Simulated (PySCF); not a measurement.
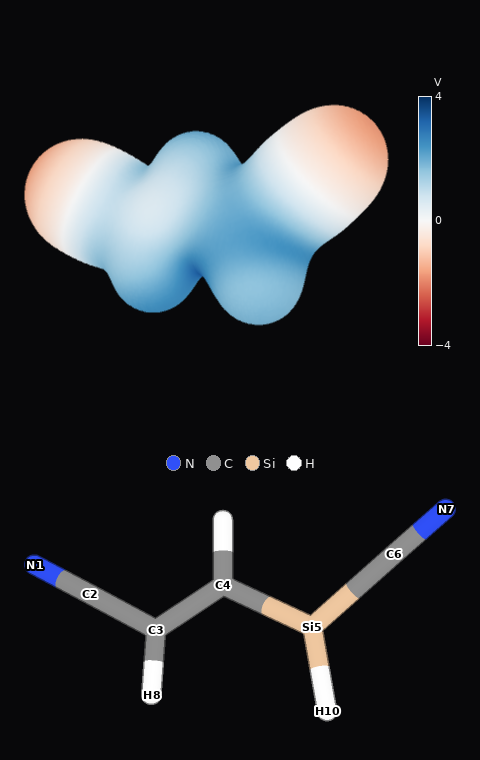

C₄H₃N₂Si (doublet). The electrostatic potential painted on the density surface at 0.004 e/bohr³, seen at a tilt; the colour scale runs from red (negative) to blue (positive). The bare structure is drawn below in the same view.

Geometry: GFN2-xTB.

Level of theory: UKS B3LYP, pcH-1 on C H N Si, non-relativistic, mean-field spin-orbit, GIAO in PySCF.

The calculation's input:

```
{"job": {"kind": "epr", "basis": "pcH-1"}, "charge": 0, "multiplicity": 2}
N     -2.928613     2.310131    -0.364195
C     -2.244893     1.383147    -0.358923
C     -1.421946     0.258460    -0.354716
C     -0.112518     0.317631     0.028425
Si     1.027877    -1.097953     0.061394
C      2.735748    -0.758536     0.627444
N      3.811327    -0.555100     0.984001
H     -1.885447    -0.665815    -0.672862
H      0.273540     1.285026     0.334120
H      0.753808    -2.472336    -0.307216
```

Launched as:

```sh
OMP_NUM_THREADS=1 python probes_run.py task.json out
```

### Which sites attract a positive test charge, and which a negative one?

A positive charge is drawn to the negative regions and a negative charge to the positive ones. The most negative region (about −1.8 V, or −42 kcal/mol for a unit charge) lies over N1, the most positive (about +3.2 V, or +74 kcal/mol for a unit charge) over Si5. N1 is a likely acceptor of a hydrogen bond.

The PySCF run behind this (10 atoms in its input) took 37 s of wall time on one thread of Arm Neoverse V2, with a peak memory of 0.71 GiB. The host was shared with other jobs, which can slow a run.
